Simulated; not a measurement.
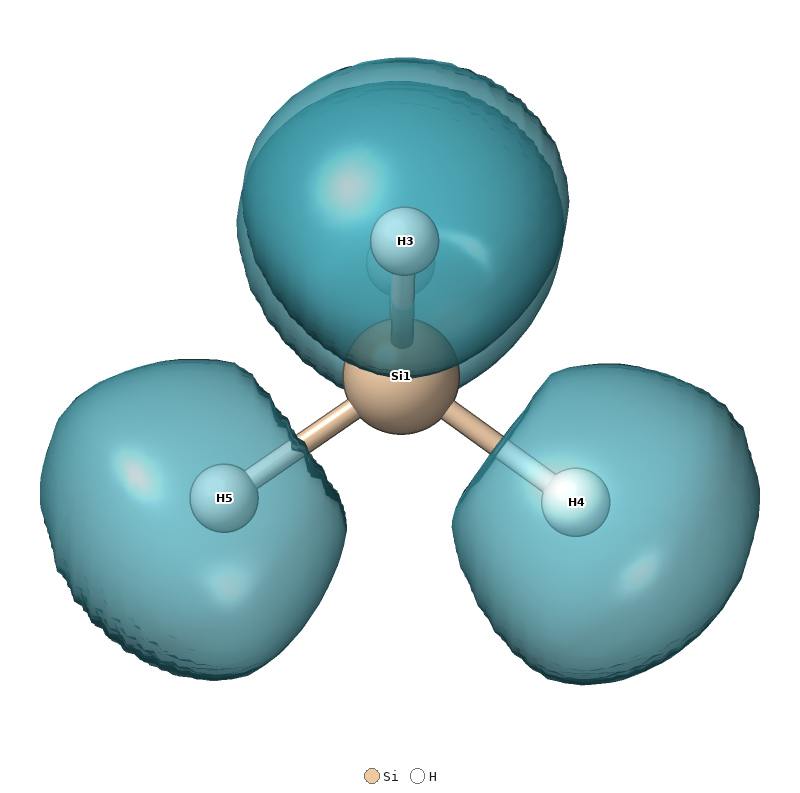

*SiH4. Isosurface of the electron localisation function at 0.85 (cyan), seen at an oblique angle. Core shells and regions of very low density are left out.*

These are results of RKS B3LYP-D4/def2-SVP, not measurements.

```xyz
5

Si    0.0003    0.0000    0.0003
H     0.0001    0.0000    1.4907
H     1.4056    0.0000   -0.4964
H    -0.7023    1.2169   -0.4966
H    -0.7023   -1.2169   -0.4966
```

**Identify the bonds, lone pairs and shells in this picture.**

The surface consists of four regions around hydrogen nuclei.

Values along some short contacts:
Si–H (1.49 Å): the ELF climbs to about 1 towards the hydrogen, as it does in any bond to H.

Timing: the B3LYP-D4/def2-SVP relaxation behind this (5 atoms in its input) took 2.7 s on one thread of Arm Neoverse V1, with a peak memory of 0.085 GiB. The host was shared, and the program was a development build.
